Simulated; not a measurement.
## Single-point calculation, with input and output: ScAl₅N₆

- system: ScAl₅N₆ (P4/mmm, 12 atoms in the cell)
- method: DFT, PBE, plane waves, PAW

The structure was made by a generator, so it may or may not be a known phase.

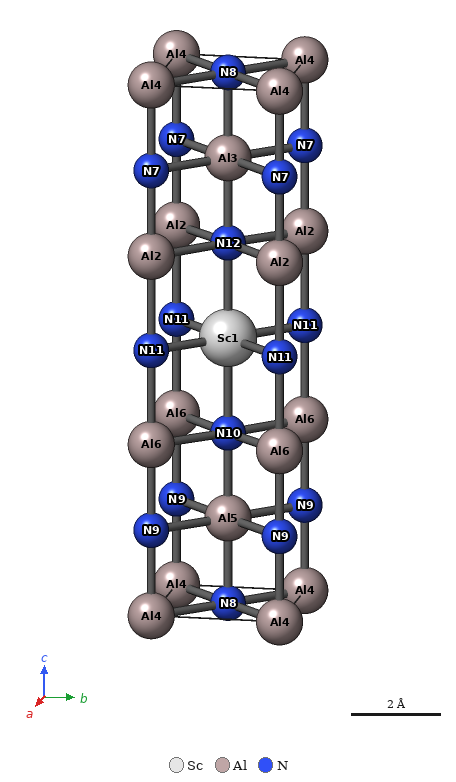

The structure (ball-and-stick view of the cell of the calculation, seen slightly off an axis; atoms are numbered from 1 in the order of the input).

What the run reported

- outcome: refused by the program
- space group (tolerance 0.01 Å): P4/mmm (123)
- hardware: 1 thread of Intel Xeon @ 2.50GHz (Skylake/Cascade Lake), 189 GiB of memory available, shared host

What went wrong

This input holds a deliberate fault: too few bands (`scf.n_extra_bands` and `scf.occupations`). Smearing needs empty bands above the Fermi level. The program refused the input: “inconsistent input (scf.n_extra_bands, scf.occupations.method): n_bands = 28 leaves no empty band above the 28 bands per channel that the deck's 56 electrons occupy, and the occupations search for the Fermi level (a smearing at a finite width, or tetrahedra): a level found among occupied bands alone can fill a metal as an insulator …”

Input
```yaml
crystal:
  lattice:
    - [2.9601215834, 0.0, 0.0]
    - [0.0, 2.9601215834, 0.0]
    - [0.0, 0.0, 12.3900740955]
  atoms:
    - { symbol: Sc, position: [0.5, 0.5, 0.5] }
    - { symbol: Al, position: [0.0, 0.0, 0.6774005297] }
    - { symbol: Al, position: [0.5, 0.5, 0.8393157587] }
    - { symbol: Al, position: [0.0, 0.0, 0.0] }
    - { symbol: Al, position: [0.5, 0.5, 0.1606842413] }
    - { symbol: Al, position: [0.0, 0.0, 0.3225994703] }
    - { symbol: "N", position: [0.0, 0.0, 0.8388991305] }
    - { symbol: "N", position: [0.5, 0.5, 0.0] }
    - { symbol: "N", position: [0.0, 0.0, 0.1611008695] }
    - { symbol: "N", position: [0.5, 0.5, 0.320915509] }
    - { symbol: "N", position: [0.0, 0.0, 0.5] }
    - { symbol: "N", position: [0.5, 0.5, 0.679084491] }
basis:
  ecutwfc: 420
kpoints:
  mp_grid: { grid: [10, 10, 4] }
hamiltonian:
  xc: pbe
scf:
  occupations: { method: fermi_dirac, width: 0.3 }
  n_extra_bands: 0
  max_iter: 60
output:
  forces: true
  eigenvalues: true
  stress: true
```

Launch command:
```bash
dft run input.yaml --threads 1 --pin off --max-ram 2560MiB --backend cpu --events-out ev --progress --plain --runs-dir out
```

The program's output
```
Error: inconsistent input (scf.n_extra_bands, scf.occupations.method): n_bands = 28 leaves no empty band above the 28 bands per channel that the deck's 56 electrons occupy, and the occupations search for the Fermi level (a smearing at a finite width, or tetrahedra): a level found among occupied bands alone can fill a metal as an insulator; raise scf.n_extra_bands until at least 29 bands are solved (omitted, it auto-derives to 43) (see scf.n_extra_bands in the input reference)
```

Cost: the run behind this (12 atoms in its input) lasted 0.27 s of wall time on one thread of Intel Xeon at 2.5 GHz (Skylake/Cascade Lake). The machine was shared, and the program was a development build.
